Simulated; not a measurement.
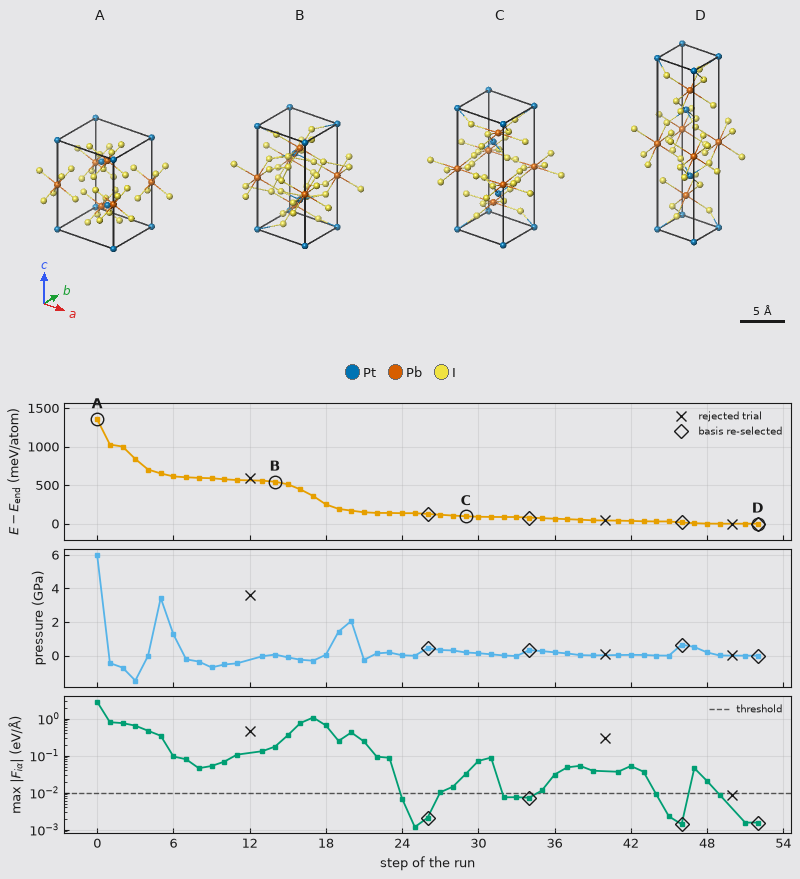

Frames of a relaxation of crystalline PtPbI₆ (built on the KCrF6-148 type type), marked on the history of the run. Style: ball-and-stick. Shown: the conventional cell (3 times the calculation's cell), slightly off an axis. Lengths and directions refer to the drawn axes.

The calculation used DFT, PBEsol, plane waves, PAW.

The input:
```yaml
crystal:
  lattice:
    - [5.39996129, 3.1176691, 3.50376249]
    - [-5.39996129, 3.1176691, 3.50376249]
    - [0.0, -6.23533821, 3.50376249]
  atoms:
    - { symbol: Pt, position: [0.0, 0.0, 0.0] }
    - { symbol: Pb, position: [0.5, 0.5, 0.5] }
    - { symbol: I, position: [0.58297754, 0.26425064, 0.21942308] }
    - { symbol: I, position: [0.26425064, 0.21942308, 0.58297754] }
    - { symbol: I, position: [0.78057692, 0.41702246, 0.73574936] }
    - { symbol: I, position: [0.73574936, 0.78057692, 0.41702246] }
    - { symbol: I, position: [0.41702246, 0.73574936, 0.78057692] }
    - { symbol: I, position: [0.21942308, 0.58297754, 0.26425064] }
kpoints:
  mp_grid: { grid: [4, 4, 4] }
hamiltonian:
  xc: pbesol
scf:
  occupations: { method: fermi_dirac, width: 0.03 }
relax:
  f_tol: 0.01
  cell: {}
  max_steps: 120
```

Run as
```bash
dft run input.yaml --threads 4 --pin off --max-ram 4608MiB --backend cpu --events-out ev --progress --plain --runs-dir out
```

### What happens along the run?

The largest moves relative to the cell, 1.84 Å, are those of I3, I4, I5, I6, I7 and I8. I7 goes roughly along [−2 −3 −1]. Pt and Pb stay in place. Cell: a = b 10.800 → 7.026 Å (−34.9 %), c 10.511 → 20.186 Å (+92.0 %). Volume −18.7 %. Among the contacts that change: Pt1–I3 4.122 → 2.677 Å, Pb2–I3 2.625 → 3.232 Å. New near contacts form, among them: Pt1–I3 (4.12 → 2.68 Å), Pt1–I4 (4.12 → 2.68 Å), Pt1–I5 (4.12 → 2.68 Å), Pt1–I6 (4.12 → 2.68 Å). The space group stays R-3 (No. 148). The energy falls by 1355 meV per atom in 45 accepted moves (52 points after the start). Largest force component: 2.8 eV/Å at the start, 0.0016 eV/Å at the end. The pressure goes from 5.97 to 0.00 GPa. The line search rejected the trial steps at points 12, 40, 50 of the run, counted from 0. At 4 points the geometry stayed and the basis and grid were re-selected for the new cell (energy shift of 13.7 meV per atom at most each time). The run took 5 min on 4 threads of Arm Neoverse V1, with other jobs on the host, peak memory 1.1 GiB. Energy changes below include the shifts from bases selected anew. From step 0 to 14: I atoms move most (1.10 Å), volume −16.7 %, energy −810 meV per atom. From step 14 to 29: I atoms move most (1.17 Å), volume +8.5 %, energy −448 meV per atom. From step 29 to 52: I atoms move most (0.84 Å), volume −10.1 %, energy −96.3 meV per atom.
